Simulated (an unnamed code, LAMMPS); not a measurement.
Below: the Lowdin charge (valence less population) of glassy ZnIn2Ga2O7.

Method: Kohn-Sham DFT, PBE, PAW (set soft_2), plane waves (unnamed code). Settings: cutoff 420 eV, 1×1×1 k-mesh, Fermi-Dirac occupations, smearing width 0.025 eV, threads 4, repeats 1×1×1. One k-point samples the zone, so gaps and level spacings can miss the band edges. The mean temperature of 666 K lies well off the 900 K of the input: without a thermostat, part of the starting kinetic energy flows into potential energy (about half from a start near a minimum).

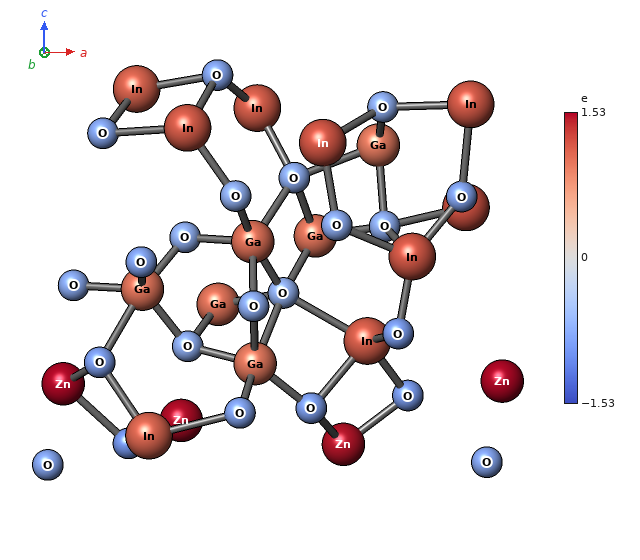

Atoms coloured by Lowdin charge (valence less population). Drawn is a slice 4 Å thick, seen along the normal of the ac plane. Bonds to atoms that aren't drawn are left out.

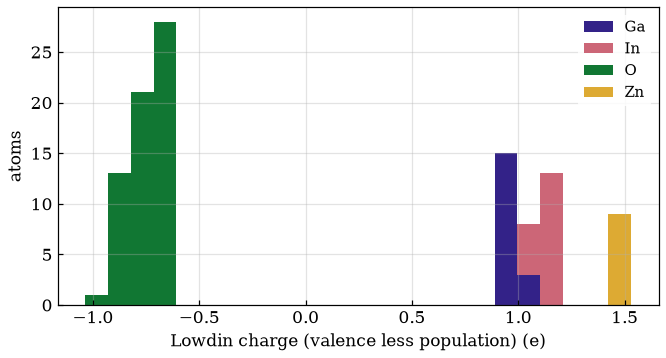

Lowdin charge (valence less population) as a stacked histogram.

Question: What does this show?

Electrons move towards the most electronegative element, O, which turns negative. Of the Lowdin charge (valence less population) by atom, the largest in size is 1.53 e, on Zn101; means by element: Ga 0.97, In 1.13, O -0.75, Zn 1.50.

These charges lack the spilled electrons, 0.036 e an atom on average. Lowdin charge (valence less population) by element, in e:

| element | atoms | mean | spread (r.m.s.) | least | largest |
| --- | --- | --- | --- | --- | --- |
| Ga | 18 | 0.97 | 0.03 | 0.91 | 1.02 |
| In | 18 | 1.13 | 0.04 | 1.04 | 1.21 |
| O | 63 | -0.75 | 0.08 | -1.04 | -0.64 |
| Zn | 9 | 1.50 | 0.02 | 1.47 | 1.53 |

The atoms farthest from the mean of their element:

| atom | x, y, z (Å) | Lowdin charge (valence less population) (e) |
| --- | --- | --- |
| O56 | 3.14, 0.53, 9.92 | -1.04 |
| O53 | 1.86, 6.35, 0.93 | -0.91 |
| O99 | 4.00, 8.58, 10.70 | -0.91 |
| O90 | 4.94, 2.74, 9.55 | -0.91 |
| O60 | 4.53, 1.07, 1.78 | -0.89 |
| O96 | 8.84, 7.07, 2.02 | -0.87 |
| O55 | 8.22, 2.30, 0.93 | -0.87 |
| O84 | 4.88, 8.39, 5.93 | -0.64 |

Measured cost of this study's runs, whether or not they are used above (ZnIn2Ga2O7, 108 atoms), on shared hosts:

| program | run | level | k-mesh | cutoff | hardware | wall time |
| --- | --- | --- | --- | --- | --- | --- |
| unnamed code | SCF | PBE | 1×1×1 | 420 eV | 4 threads of Arm Neoverse V2 | 25 s |
| unnamed code | dynamics of 82 steps | PBE | 1×1×1 | 420 eV | 4 threads of Arm Neoverse V2 | 20 min |
| unnamed code | SCF and DOS | PBE | 1×1×1 | 420 eV | 4 threads of Arm Neoverse V2 | 42 s |

[Hosts, paths, dates, database ids (printed as entryN), source tags and the programs' standing remarks are cut or masked in the printed files.]
